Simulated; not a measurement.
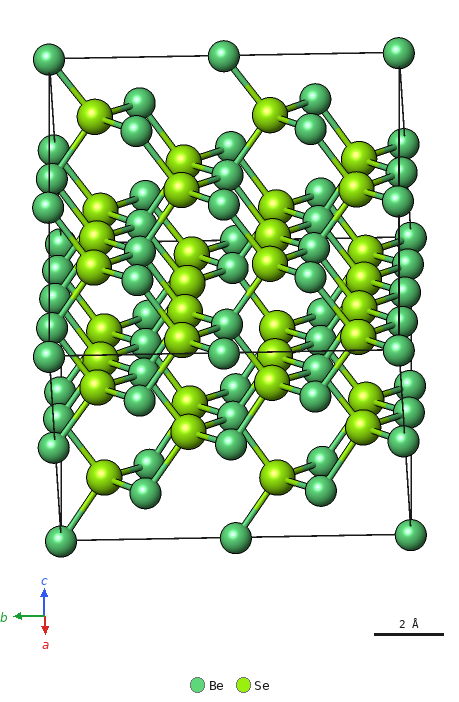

*The starting structure (ball-and-stick view of the cell of the calculation, seen at an oblique angle).*

# Run report: Be31Se32 (charge −2), geometry relaxation (part 1 of 2)

The run: geometry relaxation of Be31Se32 (defect cell, 63 atoms in the cell, total charge −2). Method and program: DFT, PBEsol, PAW, plane waves.

**Input file**
```yaml
crystal:
  lattice:
    - [10.257643, 0.000000, 0.000000]
    - [0.000000, 10.257643, 0.000000]
    - [0.000000, 0.000000, 10.257643]
  atoms:
    - { symbol: Be, position: [0.000827, 0.000699, 0.997516] }
    - { symbol: Be, position: [0.998905, 0.003060, 0.498033] }
    - { symbol: Be, position: [0.999634, 0.500803, 0.997264] }
    - { symbol: Be, position: [0.999793, 0.500944, 0.498297] }
    - { symbol: Be, position: [0.497096, 0.004260, 0.000036] }
    - { symbol: Be, position: [0.500539, 0.000179, 0.503126] }
    - { symbol: Be, position: [0.499260, 0.497277, 0.001840] }
    - { symbol: Be, position: [0.248898, 0.247843, 0.002021] }
    - { symbol: Be, position: [0.249087, 0.251571, 0.501508] }
    - { symbol: Be, position: [0.248763, 0.749898, 0.998945] }
    - { symbol: Be, position: [0.248995, 0.749377, 0.500040] }
    - { symbol: Be, position: [0.752747, 0.249409, 0.997925] }
    - { symbol: Be, position: [0.750852, 0.249530, 0.501192] }
    - { symbol: Be, position: [0.751539, 0.750754, 0.999485] }
    - { symbol: Be, position: [0.748242, 0.749775, 0.500261] }
    - { symbol: Be, position: [0.248607, 0.000321, 0.247951] }
    - { symbol: Be, position: [0.248481, 0.000989, 0.749660] }
    - { symbol: Be, position: [0.252135, 0.500536, 0.251412] }
    - { symbol: Be, position: [0.249366, 0.498798, 0.752071] }
    - { symbol: Be, position: [0.746568, 0.997645, 0.251731] }
    - { symbol: Be, position: [0.749677, 0.000359, 0.752090] }
    - { symbol: Be, position: [0.751712, 0.500381, 0.251763] }
    - { symbol: Be, position: [0.750212, 0.501358, 0.750995] }
    - { symbol: Be, position: [0.000255, 0.253160, 0.249080] }
    - { symbol: Be, position: [0.000820, 0.252544, 0.747864] }
    - { symbol: Be, position: [0.002258, 0.748023, 0.251052] }
    - { symbol: Be, position: [0.998424, 0.750828, 0.750226] }
    - { symbol: Be, position: [0.498828, 0.248632, 0.247733] }
    - { symbol: Be, position: [0.500461, 0.247547, 0.748692] }
    - { symbol: Be, position: [0.502181, 0.746573, 0.247342] }
    - { symbol: Be, position: [0.503322, 0.754250, 0.748228] }
    - { symbol: Se, position: [0.124671, 0.120877, 0.122744] }
    - { symbol: Se, position: [0.128236, 0.126117, 0.621307] }
    - { symbol: Se, position: [0.124631, 0.624214, 0.123020] }
    - { symbol: Se, position: [0.124703, 0.626140, 0.627699] }
    - { symbol: Se, position: [0.618737, 0.123853, 0.125207] }
    - { symbol: Se, position: [0.624743, 0.122111, 0.625783] }
    - { symbol: Se, position: [0.622154, 0.623281, 0.123280] }
    - { symbol: Se, position: [0.624584, 0.626520, 0.625498] }
    - { symbol: Se, position: [0.376973, 0.375937, 0.130468] }
    - { symbol: Se, position: [0.377140, 0.374093, 0.623815] }
    - { symbol: Se, position: [0.375884, 0.875163, 0.124879] }
    - { symbol: Se, position: [0.375783, 0.876571, 0.626213] }
    - { symbol: Se, position: [0.875082, 0.377885, 0.121116] }
    - { symbol: Se, position: [0.871614, 0.378364, 0.621526] }
    - { symbol: Se, position: [0.870167, 0.872584, 0.128719] }
    - { symbol: Se, position: [0.874514, 0.872692, 0.622865] }
    - { symbol: Se, position: [0.372191, 0.126066, 0.372639] }
    - { symbol: Se, position: [0.374351, 0.127007, 0.876032] }
    - { symbol: Se, position: [0.376734, 0.625092, 0.373680] }
    - { symbol: Se, position: [0.372574, 0.628228, 0.874096] }
    - { symbol: Se, position: [0.874985, 0.123874, 0.377284] }
    - { symbol: Se, position: [0.873510, 0.125807, 0.870674] }
    - { symbol: Se, position: [0.875845, 0.628157, 0.375970] }
    - { symbol: Se, position: [0.873333, 0.622435, 0.875475] }
    - { symbol: Se, position: [0.124257, 0.373165, 0.373698] }
    - { symbol: Se, position: [0.125882, 0.372960, 0.874855] }
    - { symbol: Se, position: [0.125072, 0.876724, 0.372393] }
    - { symbol: Se, position: [0.123411, 0.873961, 0.878232] }
    - { symbol: Se, position: [0.625233, 0.376275, 0.373948] }
    - { symbol: Se, position: [0.627446, 0.372701, 0.875973] }
    - { symbol: Se, position: [0.624536, 0.874590, 0.373037] }
    - { symbol: Se, position: [0.624559, 0.875086, 0.873574] }
  symmetry: { detect: false }
kpoints:
  mp_grid: { grid: [1, 1, 1], shift: [0.25, 0.25, 0.25] }
hamiltonian:
  xc: pbesol
total_charge: -2
scf:
  occupations: { method: fermi_dirac, width: 0.01 }
relax:
  f_tol: 0.03
  max_steps: 80
  escape_saddle: false
  adjacent_minimum: "off"
output:
  forces: true
  eigenvalues: true
  populations: true
  charged_corrections: { epsilon: 7 }
  write_density: true
  write_potential: true
  elf: true
  volumetric_format: npy
```

Machine: 8 threads of Intel Xeon @ 2.50GHz, 18 GiB of memory available, shared host.

Launched with:
```bash
dft run in.yaml --threads 8 --pin off --max-ram 17100MiB --runs-dir r --events-out ev --progress --plain
```

**What the program printed**
```
Pseudopotentials: kind: paw
Functional definition: PBEsol
  exchange = pbesol_x
  correlation = pbesol_c
Crystal: 63 atoms, lattice volume = 1079.301 Å³
Basis set: ecut = 420 eV, 21079 PW (Γ), exchange–correlation on 144×144×144 points (8 copies of the dense FFT grid, shifted against one another)
Bands: 351, of which v1, the nominal top of the filled ones, is band 288 counted from 1 (287 counted from 0)
Symmetry: 1 space group operations
k-points: 1
Non-local potential: Be, projectors of the file, l = 0: 2, l = 1: 2, l = 2: 1
Non-local potential: Se, projectors of the file, l = 0: 2, l = 1: 2, l = 2: 3, l = 3: 1
PAW form: soft (Blöchl's): semilocal exchange-correlation on the pseudo side does not see the compensation charge
PAW frozen core: Be, regenerated for the run's functional, and the local potential with it (the file was generated under x = pbe(κ = 0.804, μ = 0.2195149727645171), c = pbe(β = 0.06672455060314922))
PAW frozen core: Se, regenerated for the run's functional, and the local potential with it (the file was generated under x = pbe(κ = 0.804, μ = 0.2195149727645171), c = pbe(β = 0.06672455060314922))
PAW one-centre angular grid: Be, 110 points (default); XC on 64 Gauss nodes
PAW one-centre angular grid: Se, 590 points (default); XC on 64 Gauss nodes
Initial density: superposition of atomic densities (neutral atoms scaled as one to the charged cell's electrons: chi_scale 0, normalization atom), corrected by the library's trained network
Initial wavefunctions: pseudopotential atomic-orbital guess
Functional: x = pbesol(κ = 0.804, μ = 0.12345679012345678), c = pbesol(β = 0.046)
SCF iter   1: F=—  HF=-176409.038705 eV  |F-HF|=—  |Δ(HF+E_count)|=         —  Δρ=9.69e-3  dr2=1.31e0  ethr=1.77e-3  ⟨swp⟩=7.0  Hψ=1444  notcnv=0  defer=24
preconditioner: auto → Resta (q_TF=auto, 2.457 Å⁻¹)  ε∞=4.0  [insulator: Δε(μ)=2.582 eV  Ē_g=10.410 eV  σ=0.010 eV  W_gap=1.00  n_scr=256 (ndim 8)  ℏωp=18.1 eV  f_vac=0.010  D(μ)=0.00/eV (n_scr^D=0)  ε∞_Penn≈4.0]
SCF iter   2: F=—  HF=-176408.531245 eV  |F-HF|=—  |Δ(HF+E_count)|=   5.07e-1  Δρ=5.14e-3  dr2=2.94e-1  ethr=2.28e-4  ⟨swp⟩=2.0  Hψ=484  notcnv=0  defer=57
SCF iter   3: F=—  HF=-176408.378062 eV  |F-HF|=—  |Δ(HF+E_count)|=   1.53e-1  Δρ=1.51e-3  dr2=2.33e-2  ethr=5.10e-5  ⟨swp⟩=2.0  Hψ=428  notcnv=0  defer=57
SCF iter   4: F=—  HF=-176408.367244 eV  |F-HF|=—  |Δ(HF+E_count)|=   1.08e-2  Δρ=3.59e-4  dr2=1.66e-3  ethr=4.05e-6  ⟨swp⟩=2.0  Hψ=588  notcnv=0  defer=57
SCF iter   5: F=—  HF=-176408.367274 eV  |F-HF|=—  |Δ(HF+E_count)|=   2.93e-5  Δρ=8.58e-5  dr2=9.47e-5  ethr=2.89e-7  ⟨swp⟩=2.0  Hψ=400  notcnv=0  defer=57
SCF iter   6: F=-176408.367324 eV  HF=-176408.367323 eV  |F-HF|=3.59e-7  |Δ(HF+E_count)|=   4.97e-5  Δρ=2.04e-5  dr2=7.73e-6  ethr=3.91e-9  ⟨swp⟩=17.0  Hψ=4252  notcnv=0
SCF 1 converged in 6 iterations: F = -176408.367324 eV  dr2 = 7.73e-6
  greatest PAW one-centre occupation: 1.000 electrons in one spin orbital (limit 2), on the Se atom at site 54 (counted from 0), in its partial waves of l = 2
relax step   1: F+E_penalty+E_count = -176408.36732373 eV  Δ(F+E_penalty+E_count) = +0.000e0 eV  max|allowed force component| = 7.890e-1 eV/Å  Δτ_max = 0.0000 Å  (6 SCF iters, dr2 threshold 2.25e-5 eV, accepted)
Initial density: handed on by an earlier stage of this run
Initial wavefunctions: those handed on with the density
iter 1 solved again at ethr=4.31e-5 eV; its pass at ethr=3.10e-3 eV (dr2=2.48e-1 eV) is discarded
SCF iter   1: F=—  HF=-176408.977679 eV  |F-HF|=—  |Δ(HF+E_count)|=         —  Δρ=5.06e-3  dr2=2.52e-1  ethr=4.31e-5  ⟨swp⟩=1.0  Hψ=1071  notcnv=0  defer=57
preconditioner: auto → Resta (q_TF=auto, 2.457 Å⁻¹)  ε∞=4.0  [insulator: Δε(μ)=2.688 eV  Ē_g=10.458 eV  σ=0.010 eV  W_gap=1.00  n_scr=256 (ndim 8)  ℏωp=18.1 eV  f_vac=0.006  D(μ)=0.00/eV (n_scr^D=0)  ε∞_Penn≈4.0]
SCF iter   2: F=—  HF=-176408.931861 eV  |F-HF|=—  |Δ(HF+E_count)|=   4.58e-2  Δρ=2.73e-3  dr2=6.09e-2  ethr=4.31e-5  ⟨swp⟩=2.0  Hψ=399  notcnv=0  defer=57
SCF iter   3: F=—  HF=-176408.920226 eV  |F-HF|=—  |Δ(HF+E_count)|=   1.16e-2  Δρ=3.94e-4  dr2=2.21e-3  ethr=1.06e-5  ⟨swp⟩=2.0  Hψ=400  notcnv=0  defer=57
SCF iter   4: F=—  HF=-176408.920242 eV  |F-HF|=—  |Δ(HF+E_count)|=   1.62e-5  Δρ=1.04e-4  dr2=1.87e-4  ethr=3.85e-7  ⟨swp⟩=2.0  Hψ=501  notcnv=0  defer=57
SCF iter   5: F=-176408.920181 eV  HF=-176408.920207 eV  |F-HF|=2.59e-5  |Δ(HF+E_count)|=   3.49e-5  Δρ=3.79e-5  dr2=2.81e-5  ethr=6.76e-9  ⟨swp⟩=13.0  Hψ=3051  notcnv=0
SCF 2 converged in 5 iterations: F = -176408.920181 eV  dr2 = 2.81e-5
  greatest PAW one-centre occupation: 1.000 electrons in one spin orbital (limit 2), on the Se atom at site 35 (counted from 0), in its partial waves of l = 2
relax step   2: F+E_penalty+E_count = -176408.92018100 eV  Δ(F+E_penalty+E_count) = -5.529e-1 eV  max|allowed force component| = 3.198e-1 eV/Å  Δτ_max = 0.1175 Å  (5 SCF iters, dr2 threshold 3.89e-5 eV, accepted)
SCF iter   1: F=—  HF=-176409.049088 eV  |F-HF|=—  |Δ(HF+E_count)|=         —  Δρ=2.17e-3  dr2=3.59e-2  ethr=7.91e-5  ⟨swp⟩=5.0  Hψ=668  notcnv=0  defer=57
preconditioner: auto → Resta (q_TF=auto, 2.457 Å⁻¹)  ε∞=4.0  [insulator: Δε(μ)=2.804 eV  Ē_g=10.478 eV  σ=0.010 eV  W_gap=1.00  n_scr=256 (ndim 8)  ℏωp=18.1 eV  f_vac=0.006  D(μ)=0.00/eV (n_scr^D=0)  ε∞_Penn≈4.0]
SCF iter   2: F=—  HF=-176409.042702 eV  |F-HF|=—  |Δ(HF+E_count)|=   6.39e-3  Δρ=1.16e-3  dr2=9.50e-3  ethr=6.23e-6  ⟨swp⟩=2.0  Hψ=413  notcnv=0  defer=57
SCF iter   3: F=—  HF=-176409.040769 eV  |F-HF|=—  |Δ(HF+E_count)|=   1.93e-3  Δρ=1.22e-4  dr2=1.71e-4  ethr=1.65e-6  ⟨swp⟩=2.0  Hψ=418  notcnv=0  defer=57
SCF iter   4: F=—  HF=-176409.040686 eV  |F-HF|=—  |Δ(HF+E_count)|=   8.28e-5  Δρ=3.79e-5  dr2=1.95e-5  ethr=2.98e-8  ⟨swp⟩=2.0  Hψ=502  notcnv=0  defer=57
SCF iter   5: F=-176409.040676 eV  HF=-176409.040677 eV  |F-HF|=5.81e-7  |Δ(HF+E_count)|=   9.30e-6  Δρ=1.42e-5  dr2=3.25e-6  ethr=1.11e-9  ⟨swp⟩=16.0  Hψ=3656  notcnv=0
SCF 3 converged in 5 iterations: F = -176409.040676 eV  dr2 = 3.25e-6
  greatest PAW one-centre occupation: 1.000 electrons in one spin orbital (limit 2), on the Se atom at site 46 (counted from 0), in its partial waves of l = 2
relax step   3: F+E_penalty+E_count = -176409.04067619 eV  Δ(F+E_penalty+E_count) = -1.205e-1 eV  max|allowed force component| = 3.790e-2 eV/Å  Δτ_max = 0.0787 Å  (5 SCF iters, dr2 threshold 6.39e-6 eV, accepted)
SCF iter   1: F=—  HF=-176409.042031 eV  |F-HF|=—  |Δ(HF+E_count)|=         —  Δρ=2.74e-4  dr2=6.68e-4  ethr=1.03e-6  ⟨swp⟩=3.0  Hψ=572  notcnv=0  defer=57
preconditioner: auto → Resta (q_TF=auto, 2.457 Å⁻¹)  ε∞=4.0  [insulator: Δε(μ)=2.785 eV  Ē_g=10.471 eV  σ=0.010 eV  W_gap=1.00  n_scr=256 (ndim 8)  ℏωp=18.1 eV  f_vac=0.006  D(μ)=0.00/eV (n_scr^D=0)  ε∞_Penn≈4.0]
SCF iter   2: F=—  HF=-176409.041919 eV  |F-HF|=—  |Δ(HF+E_count)|=   1.12e-4  Δρ=1.48e-4  dr2=1.70e-4  ethr=1.16e-7  ⟨swp⟩=2.0  Hψ=405  notcnv=0  defer=57
SCF iter   3: F=—  HF=-176409.041888 eV  |F-HF|=—  |Δ(HF+E_count)|=   3.08e-5  Δρ=1.70e-5  dr2=3.14e-6  ethr=2.94e-8  ⟨swp⟩=2.0  Hψ=394  notcnv=0  defer=57
SCF iter   4: F=—  HF=-176409.041800 eV  |F-HF|=—  |Δ(HF+E_count)|=   8.84e-5  Δρ=4.01e-6  dr2=2.37e-7  ethr=5.45e-10  ⟨swp⟩=2.0  Hψ=562  notcnv=0  defer=57
SCF iter   5: F=-176409.041800 eV  HF=-176409.041800 eV  |F-HF|=1.96e-8  |Δ(HF+E_count)|=   4.74e-8  Δρ=1.73e-6  dr2=4.36e-8  ethr=1.74e-11  ⟨swp⟩=13.0  Hψ=2917  notcnv=0
SCF 4 converged in 5 iterations: F = -176409.041800 eV  dr2 = 4.36e-8
  greatest PAW one-centre occupation: 1.000 electrons in one spin orbital (limit 2), on the Se atom at site 62 (counted from 0), in its partial waves of l = 2
relax step   4: F+E_penalty+E_count = -176409.04179985 eV  Δ(F+E_penalty+E_count) = -1.124e-3 eV  max|allowed force component| = 1.843e-2 eV/Å  Δτ_max = 0.0097 Å  (5 SCF iters, accepted)
```

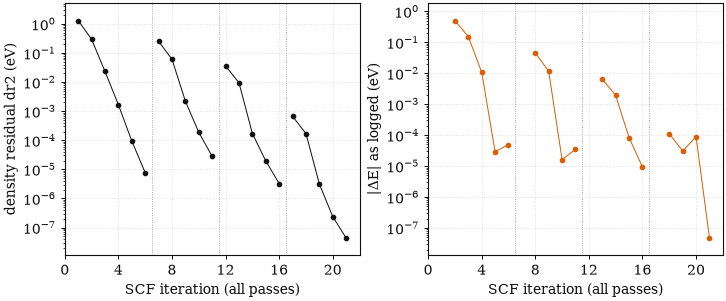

*Convergence of the self-consistent field: density residual dr2 and size of the energy change against the SCF iteration. The dotted lines part the SCF passes of the relaxation: geometry steps, rejected trials and re-solves on a re-selected basis.*

The passes take 6, 5, 5 and 5 iterations.

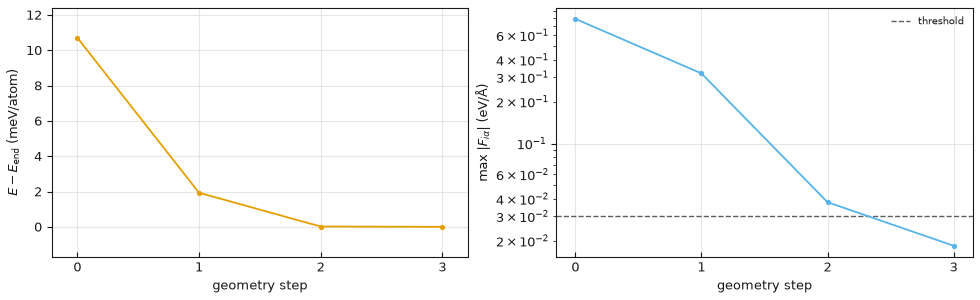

*Progress of the relaxation, step by step (the first geometry is step 0 here and step 1 in the log).*

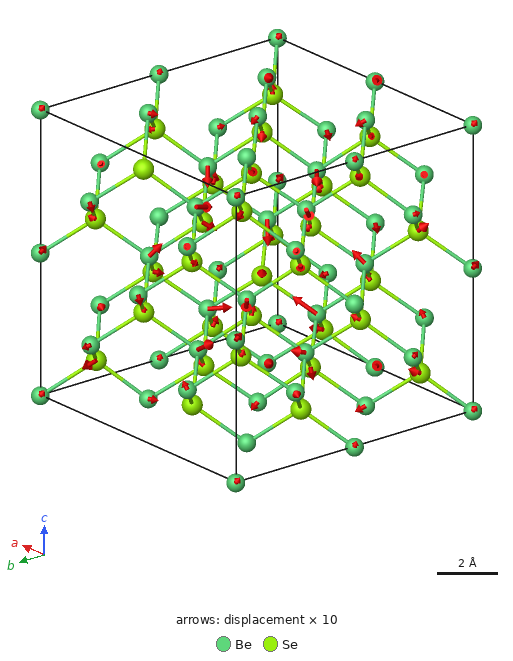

*The starting structure with the displacements as red arrows, magnified 10 times (ball-and-stick view of the cell of the calculation, seen at an oblique angle).*

The largest moves, 0.10 Å, are those of Be28 and Be30. Largest moves by element: Be 0.10 Å, Se 0.07 Å. The lattice vectors keep their values. Among the contacts that change: Be13–Se60 2.248 → 2.159 Å, Be1–Se46 2.310 → 2.222 Å, Be28–Se60 2.252 → 2.168 Å, Be11–Se50 2.241 → 2.160 Å. Among the angles that change: Se38–Be30–Se62 111.3° → 106.9°, Se42–Be30–Se50 108.9° → 113.2°, Be8–Se49–Be29 111.9° → 108.1°. After 3 geometry steps the energy has fallen by 10.7 meV per atom. Largest force component: 0.79 eV/Å at the start, 0.018 eV/Å at the end. (Atoms are counted from 1 in the order of the input.)

```
SCF converged after 5 iterations
Free energy (F): -176409.041800 eV
Harris-Foulkes:  -176409.041800 eV  (|F-HF|=1.96e-8)
Internal energy: -176409.041800 eV  (E = F + TS)
E sigma→0 (E₀):  -176409.041800 eV
Fermi energy:    8.551537 eV
--- Per-component energies (eV) ---
  E_band       = -12316.386502
  E_kinetic    = 4465.249149
  E_local      = -80600.077085  (includes V_loc(G=0)·N_el)
  E_nonlocal   = -18849.705556
  E_hartree    = 39760.995638
  E_xc         = -3940.631744
  E_vxc        = -3819.820512  (∫ρ·V_xc dr)
  E_paw        = -61525.763238  (= ΣΔE_a)
  E_vpaw       = 6965.985162  (= ΣTr[D̂ρ^β])
  E_aug_tail   = -0.018131  (compensation charges beyond the density's cutoff)
  E_ewald      = -55751.656719
  E_core_change = 32.565885  (= ΣΔE_core)
  E_smearing   = -0.000000  (= −TS)
  E_closure    = -0.000000  (closes the sum)
  E_deformation_potential = -27.604754  (in the stress; not in F)
  Σ components = -176409.041800   (vs F -176409.041800, Δ=0.00e0)
```
